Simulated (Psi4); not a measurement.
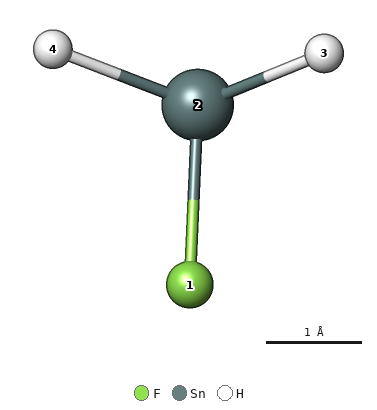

The structure as given in the input (ball-and-stick view, seen on its broad side; atoms are numbered from 1 in the order of the input). Sticks mark near contacts.

## SnH₂F: property calculation

SnH₂F, multiplicity 2, computed with SCAN/def2-SVP, UKS, core potentials def2 (Psi4 1.11).

The geometry comes from this level: PBE0-D4/def2-TZVP.

Log:
```
=> Loading Basis Set <=

    Name: DEF2-SVP
    Role: ORBITAL
    Keyword: BASIS

    !!!  WARNING: ECP capability is in beta. Please check occupations closely.  !!!

         ---------------------------------------------------------
                                   SCF
                              UKS Reference
                        1 Threads,   1525 MiB Core
         ---------------------------------------------------------

  ==> Geometry <==

    Molecular point group: c1
    Full point group: C1

    Geometry (in Angstrom), charge = 0, multiplicity = 2:

       Center              X                  Y                   Z               Mass
    ------------   -----------------  -----------------  -----------------  -----------------
         F           -1.378656075055     0.039038875050     0.954162994478    18.998403162730
         SN           0.202243924945    -0.013161124950    -0.154837005522   119.902201630000
         H            1.358043924945    -0.825361124950     0.837562994478     1.007825032230
         H            0.569643924945     1.655238875050    -0.403237005522     1.007825032230

  Running in c1 symmetry.

  Rotational constants: A =      2.98623  B =      0.26527  C =      0.25432 [cm^-1]
  Rotational constants: A =  89524.90084  B =   7952.45730  C =   7624.38983 [MHz]
  Nuclear repulsion =   71.224961374238049

  Charge       = 0
  Multiplicity = 2
  Electrons    = 33
  Nalpha       = 17
  Nbeta        = 16

  ==> Algorithm <==

  SCF Algorithm Type is PK.
  DIIS enabled.
  MOM disabled.
  Fractional occupation disabled.
  Guess Type is SAD.
  Energy threshold   = 1.00e-06
  Density threshold  = 1.00e-06
  Integral threshold = 1.00e-12

  ==> Primary Basis <==

  Basis Set: DEF2-SVP
    Blend: DEF2-SVP
    Number of shells: 22
    Number of basis functions: 50
    Number of Cartesian functions: 53
    Spherical Harmonics?: true
    Max angular momentum: 2

  Core potential: DEF2-SVP
    Number of shells: 4
    Number of ECP primitives: 18
    Number of ECP core electrons: 28
    Max angular momentum: 3

  ==> DFT Potential <==

   => LibXC <=

    Version 7.1.2

   => Composite Functional: SCAN <=

    Deriv               =              1
    GGA                 =           TRUE
    Meta                =           TRUE

    Exchange Hybrid     =          FALSE
    MP2 Hybrid          =          FALSE

   => Exchange Functionals <=

    1.0000   XC_MGGA_X_SCAN

   => Correlation Functionals <=

    1.0000   XC_MGGA_C_SCAN

   => LibXC Density Thresholds  <==

    XC_MGGA_C_SCAN:  1.00E-15
    XC_MGGA_X_SCAN:  1.00E-15

   => Molecular Quadrature <=

    Radial Scheme          =       TREUTLER
    Pruning Scheme         =           NONE
    Nuclear Scheme         =       TREUTLER

    Blocking Scheme        =         OCTREE
    BS radius alpha        =              1
    Pruning alpha          =              1
    Radial Points          =             99
    Spherical Points       =            590
    Total Points           =         222896
    Total Blocks           =           1670
    Max Points             =            256
    Max Functions          =             50
    Weights Tolerance      =       1.00E-15

  ==> Integral Setup <==

  Using in-core PK algorithm.
   Calculation information:
      Number of atoms:                   4
      Number of AO shells:              22
      Number of primitives:             45
      Number of atomic orbitals:        53
      Number of basis functions:        50

      Integral cutoff                 1.00e-12
      Number of threads:                 1

  Performing in-core PK
  Using 1626900 doubles for integral storage.
  We computed 31926 shell quartets total.
  Whereas there are 32131 unique shell quartets.

  ==> DiskJK: Disk-Based J/K Matrices <==

    J tasked:                  Yes
    K tasked:                   No
    wK tasked:                  No
    Memory [MiB]:              450
    Schwarz Cutoff:          1E-12

  Cached 100.0% of DFT collocation blocks in 0.678 [GiB].

  Minimum eigenvalue in the overlap matrix is 3.4214728766E-02.
  Reciprocal condition number of the overlap matrix is 9.4597239551E-03.
    Using symmetric orthogonalization.

  ==> Pre-Iterations <==

  SCF Guess: Superposition of Atomic Densities via on-the-fly atomic UHF (no occupation information).

   -------------------------
    Irrep   Nso     Nmo
   -------------------------
     A         50      50
   -------------------------
    Total      50      50
   -------------------------

  ==> Iterations <==

                        Total Energy        Delta E     RMS |[F,P]|

   @UKS iter SAD:  -313.77286045793147   -3.13773e+02   0.00000e+00
   @UKS iter   1:  -315.16068645752625   -1.38783e+00   1.00030e-02 DIIS/ADIIS
   @UKS iter   2:  -314.50747931673948    6.53207e-01   2.72041e-02 DIIS/ADIIS
   @UKS iter   3:  -315.25250183108830   -7.45023e-01   2.99200e-03 DIIS/ADIIS
   @UKS iter   4:  -315.26232963626143   -9.82781e-03   7.56597e-04 DIIS/ADIIS
   @UKS iter   5:  -315.26285087996337   -5.21244e-04   1.99277e-04 DIIS/ADIIS
   @UKS iter   6:  -315.26291810925329   -6.72293e-05   3.36271e-05 DIIS
   @UKS iter   7:  -315.26292060248790   -2.49323e-06   1.04393e-05 DIIS
   @UKS iter   8:  -315.26292078798230   -1.85494e-07   2.19097e-06 DIIS
   @UKS iter   9:  -315.26292079402498   -6.04268e-09   7.12999e-07 DIIS
  Energy and wave function converged.

  ==> Post-Iterations <==

   Electrons on quadrature grid:
      Nalpha   =   16.9999999055 ; deviation = -9.445e-08
      Nbeta    =   15.9999999221 ; deviation = -7.785e-08
      Ntotal   =   32.9999998277 ; deviation = -1.723e-07

   @Spin Contamination Metric:   2.504085907E-03
   @S^2 Expected:                7.500000000E-01
   @S^2 Observed:                7.525040859E-01
   @S   Expected:                5.000000000E-01
   @S   Observed:                5.000000000E-01

    Orbital Energies [Eh]
    ---------------------

    Alpha Occupied:

       1A    -24.436316     2A     -5.075499     3A     -3.410901
       4A     -3.409102     5A     -3.405712     6A     -1.069863
       7A     -0.989012     8A     -0.988881     9A     -0.985767
      10A     -0.984649    11A     -0.965975    12A     -0.491457
      13A     -0.355054    14A     -0.348208    15A     -0.330238
      16A     -0.300058    17A     -0.215169

    Alpha Virtual:

      18A     -0.041633    19A      0.002580    20A      0.025658
      21A      0.149083    22A      0.200635    23A      0.214526
      24A      0.270062    25A      0.313654    26A      0.321137
      27A      0.356691    28A      0.435312    29A      0.476151
      30A      0.638486    31A      0.698175    32A      1.230420
      33A      1.242563    34A      1.262969    35A      1.397401
      36A      1.452959    37A      1.554141    38A      1.570523
      39A      1.708455    40A      1.777596    41A      1.921314
      42A      3.124282    43A      3.126569    44A      3.135057
      45A      3.144811    46A      3.228497    47A     14.494499
      48A     14.855578    49A     15.059830    50A     51.760824

    Beta Occupied:

       1A    -24.433835     2A     -5.073835     3A     -3.408752
       4A     -3.407759     5A     -3.405307     6A     -1.065538
       7A     -0.985707     8A     -0.983762     9A     -0.981520
      10A     -0.981373    11A     -0.962068    12A     -0.473042
      13A     -0.344987    14A     -0.339325    15A     -0.320172
      16A     -0.288865

    Beta Virtual:

      17A     -0.150191    18A     -0.023617    19A      0.020495
      20A      0.056537    21A      0.168824    22A      0.214827
      23A      0.232154    24A      0.281217    25A      0.334020
      26A      0.339025    27A      0.390896    28A      0.456973
      29A      0.493913    30A      0.659917    31A      0.723316
      32A      1.235918    33A      1.254217    34A      1.268536
      35A      1.428305    36A      1.479126    37A      1.581960
      38A      1.599460    39A      1.721220    40A      1.809885
      41A      1.953411    42A      3.131549    43A      3.134413
      44A      3.144715    45A      3.148108    46A      3.235191
      47A     14.498796    48A     14.856265    49A     15.060708
      50A     51.759926

    Final Occupation by Irrep:
              A
    DOCC [    16 ]
    SOCC [     1 ]
    NA   [    17 ]
    NB   [    16 ]

  @UKS Final Energy:  -315.26292079402498

   => Energetics <=

    Nuclear Repulsion Energy =             71.2249613742380490
    One-Electron Energy =                -659.2449310249362497
    Two-Electron Energy =                 302.0620803605294782
    DFT Exchange-Correlation Energy =     -29.3050315038563092
    Empirical Dispersion Energy =           0.0000000000000000
    VV10 Nonlocal Energy =                  0.0000000000000000
    Total Energy =                       -315.2629207940249785

  UHF NO Occupations:
  HONO-2 :   15  A 1.9997468
  HONO-1 :   16  A 1.9992388
  HONO-0 :   17  A 1.0000000
  LUNO+0 :   18  A 0.0007612
  LUNO+1 :   19  A 0.0002532
  LUNO+2 :   20  A 0.0001123
  LUNO+3 :   21  A 0.0000594

Computation Completed

Properties will be evaluated at   0.000000,   0.000000,   0.000000 [a0]

Properties computed using the SCF density matrix

 Multipole Moments:

 ------------------------------------------------------------------------------------
     Multipole            Electronic (a.u.)      Nuclear  (a.u.)        Total (a.u.)
 ------------------------------------------------------------------------------------

 L = 1.  Multiply by 2.5417464519 to convert [e a0] to [Debye]
 Dipole X            :         12.1609914          -11.3966557            0.7643357
 Dipole Y            :         -1.7602136            1.6850364           -0.0751772
 Dipole Z            :        -11.2477971           10.6115281           -0.6362690
 Magnitude           :                                                    0.9973459

 ------------------------------------------------------------------------------------

	total time  =          7 seconds =       0.12 minutes

Properties will be evaluated at   0.000000,   0.000000,   0.000000 [a0]
OEProp: No title given, name of density matrix used for the following properties is 'SCF alpha density'

 Multipole Moments:

 ------------------------------------------------------------------------------------
     Multipole            Electronic (a.u.)      Nuclear  (a.u.)        Total (a.u.)
 ------------------------------------------------------------------------------------

 L = 1.  Multiply by 2.5417464519 to convert [e a0] to [Debye]
 Dipole X            :         12.1609914          -11.3966557            0.7643357
 Dipole Y            :         -1.7602136            1.6850364           -0.0751772
 Dipole Z            :        -11.2477971           10.6115281           -0.6362690
 Magnitude           :                                                    0.9973459

 L = 2.  Multiply by 1.3450342976 to convert [e a0^2] to [Debye ang]
 Quadrupole XX       :        -96.4407329           72.0457615          -24.3949714
 Quadrupole XY       :          2.7093149           -2.5744849            0.1348300
 Quadrupole XZ       :         42.8400850          -41.4970025            1.3430824
 Quadrupole YY       :        -34.8568272           12.2793341          -22.5774931
 Quadrupole YZ       :          3.6645886           -3.4948876            0.1697009
 Quadrupole ZZ       :        -57.4497126           34.2300634          -23.2196492
 Traceless XX        :        -33.5249754           32.5273752           -0.9976002
 Traceless YY        :         28.0589304          -27.2390522            0.8198782
 Traceless ZZ        :          5.4660450           -5.2883229            0.1777220

 ------------------------------------------------------------------------------------
  Mulliken Charges: (a.u.)
   Center  Symbol    Alpha    Beta     Spin     Total
       1     F     4.74478  4.68666  0.05812 -0.43144
       2    SN    11.04732 10.35752  0.68980  0.59517
       3     H     0.60395  0.47792  0.12603 -0.08187
       4     H     0.60395  0.47790  0.12605 -0.08185

   Total alpha = 17.00000, Total beta = 16.00000, Total charge = -0.00000

  Lowdin Charges: (a.u.)
   Center  Symbol    Alpha    Beta     Spin     Total
       1     F     4.69161  4.62792  0.06370 -0.31953
       2    SN    11.13821 10.38299  0.75522  0.47881
       3     H     0.58509  0.49455  0.09054 -0.07965
       4     H     0.58509  0.49454  0.09055 -0.07963

  Total alpha = 17.00000, Total beta = 16.00000, Total charge = -0.00000
```

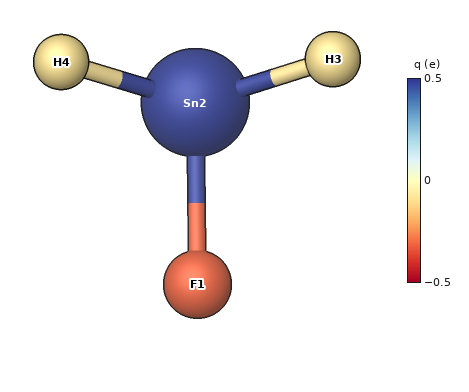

Löwdin charges, as the colour of each atom (ball-and-stick view, seen at a tilt; atoms are numbered from 1 in the order of the input). By element: F −0.32, Sn +0.48 and H −0.08 e.

This output came from the following input.

Input (calc.py):
```python
import psi4

psi4.set_memory('1600 MB')
psi4.set_num_threads(1)
psi4.core.set_output_file('run.log', False)

molecule = psi4.geometry("""
0 2
F     -1.552600    -0.190000     0.640700
Sn     0.028300    -0.242200    -0.468300
H      1.184100    -1.054400     0.524100
H      0.395700     1.426200    -0.716700
symmetry c1
""")

psi4.set_options(dict(reference='uks', puream=True, scf_type='pk', dft_radial_points=99, dft_spherical_points=590, maxiter=100))

E, wfn = psi4.energy("scan/def2-SVP", molecule=molecule, return_wfn=True)
psi4.oeprop(wfn, "DIPOLE", "QUADRUPOLE", "MULLIKEN_CHARGES", "LOWDIN_CHARGES")
print(f'scan/def2-SVP energy: {E:.10f} Eh')
```

Run as:
```bash
python calc.py
```

Summary:

```json
{"quantity": "outcome", "value": "converged"}
{"quantity": "total energy", "value": "−315.262921 hartree"}
{"quantity": "basis functions", "value": "50"}
{"quantity": "⟨S²⟩", "value": "0.753"}
{"quantity": "dipole moment", "value": "2.53 D"}
{"quantity": "hardware", "value": "1 thread of Intel Xeon (Granite Rapids), 64 GiB of memory available, shared host"}
{"quantity": "wall time", "value": "8.7 s"}
{"quantity": "peak memory", "value": "0.93 GiB"}
```
